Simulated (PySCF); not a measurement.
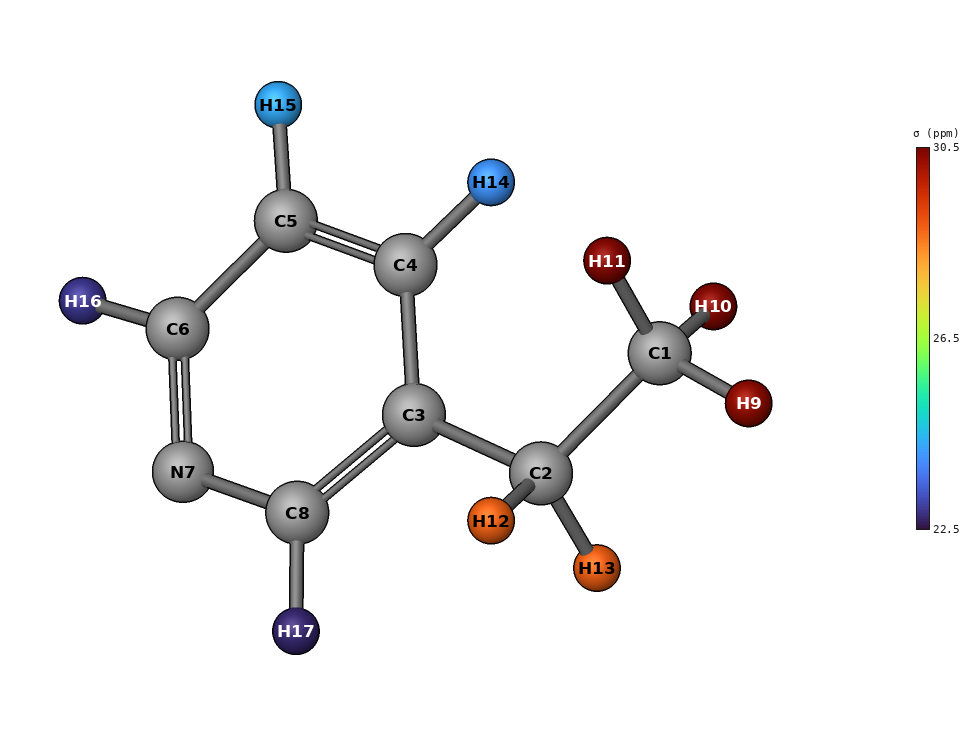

Atoms are coloured by their isotropic NMR shieldings (H only, the others grey). Geometry: an image of a reaction path computed with GFN2-xTB, not a minimum. Method: GIAO PBE0/pcSseg-1 NMR shielding, non-relativistic, gas phase (PySCF 2.14.0).

Question: Which H atom is the most shielded (lowest chemical shift)?

Answer: H11 (30.37 ppm).

Question: Which H atom is the least shielded (highest chemical shift)?

Answer: H17 (22.77 ppm).

Question: How wide is the range of H shifts?

Answer: 7.60 ppm.

List the isotropic NMR shieldings of the H atoms.

```csv
atom,σ (ppm)
H9,30.24
H10,30.35
H11,30.37
H12,28.79
H13,28.82
H14,24.06
H15,24.29
H16,22.91
H17,22.77
```

Time and hardware: the PBE0/pcSseg-1 NMR shielding run behind this (17 atoms in its input) took 18 s on one thread of Arm Neoverse V2, with a peak memory of 0.83 GiB. The host was shared with other jobs, which can slow a run.
